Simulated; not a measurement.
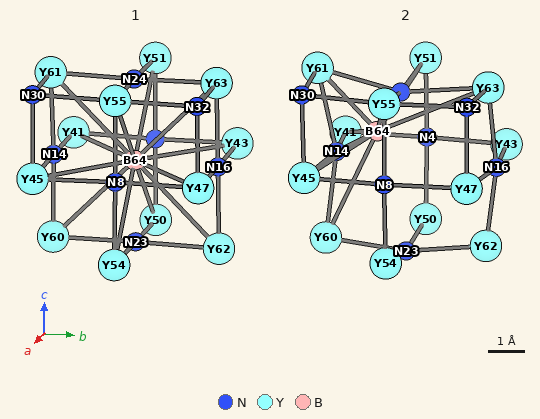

Two geometries of a defect cell of composition N32Y31B (cell charge −1), drawn at one scale. One is the start of a relaxation, the other its converged end. The picture is a ball-and-stick view of the atoms within 4.2 Å of the atom that moves most (axes of the cell of the calculation (origin shifted)), seen slightly off an axis.

All numbers below come from DFT, PBEsol, PAW, plane waves. (plane-wave cutoff 420 eV; k-point mesh 1 × 1 × 1; mesh shifted by (0.25, 0.25, 0.25); collinear spin; atoms relaxed in a fixed cell; force threshold 0.03 eV/Å; at most 80 steps)

Which one is relaxed?

Answer. Structure 2 is the relaxed one. Over 13 geometry steps the energy falls by 5.508 eV per cell of the calculation. Largest force component: 1.3 eV/Å at the start, 0.018 eV/Å at the end. The largest move is that of B64, 1.14 Å along [0 −1 1]. By element the largest moves are B 1.14 Å, N 0.41 Å, Y 0.16 Å. The cell doesn't change. Some distances before and after: Y62–B64 3.493 → 4.513 Å, N24–B64 2.403 → 1.388 Å, N14–B64 2.382 → 1.388 Å, Y61–B64 3.471 → 2.489 Å. New bonds form, among them: N14–B64 (2.38 → 1.39 Å), N24–B64 (2.40 → 1.39 Å).

Limits of the set-up: the cell is charged, on a uniform background, and energies carry no finite-size correction.

The PBEsol relaxation behind this (64 atoms in its input) needed 30 s of wall time on one NVIDIA GB300 GPU, with 8 threads of Arm Neoverse V2. Launch command: `dft run in.yaml --threads 8 --pin off --max-ram 118750MiB --runs-dir r --events-out ev --progress --plain --backend cuda --devices 0,`. The host was shared, so the time is rough. The program was a development build.
